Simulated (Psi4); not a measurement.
**GaNH2Cl2 (SMILES [NH2][Ga]([Cl])[Cl]): methods side by side**

GaNH2Cl2: 6 atoms, total charge 0, spin state singlet. SMILES: `[NH2][Ga]([Cl])[Cl]`. Geometry: optimised at PBE0/def2-TZVP.

Quantity: the dipole moment, in D. The values are calculated.

| level | kind | program | value (D) | CPU time |
| --- | --- | --- | --- | --- |
| PBE-D4/def2-TZVPP (density fitting) | GGA | Psi4 | 2.64 | 80 s |
| r2SCAN-D4/def2-TZVPP (density fitting) | meta-GGA | Psi4 | 2.68 | 4.2 min |
| B3LYP-D4/def2-TZVPP (density fitting) | global hybrid | Psi4 | 2.62 | 77 s |
| PBE0-D4/def2-TZVPP (density fitting) | global hybrid | Psi4 | 2.63 | 77 s |
| wB97M-V/def2-TZVPP (density fitting) | range-separated hybrid | Psi4 | 2.59 | 4.3 min |

All-electron rows without a relativistic Hamiltonian named are non-relativistic. The values span 2.59 to 2.68 D. Magnitudes only. CPU times are rough (shared hosts).

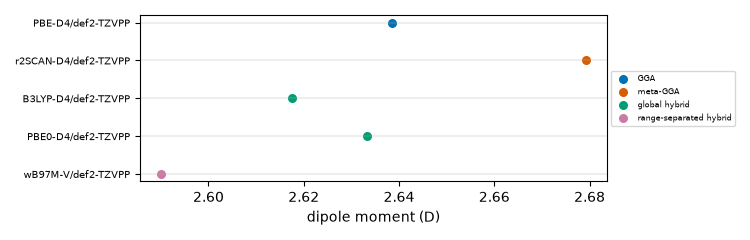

The values of the table, level by level.

Hardware used for the timed runs behind this: 2 threads of Intel Xeon at 2.5 GHz (Skylake/Cascade Lake). The machines were shared with other jobs.
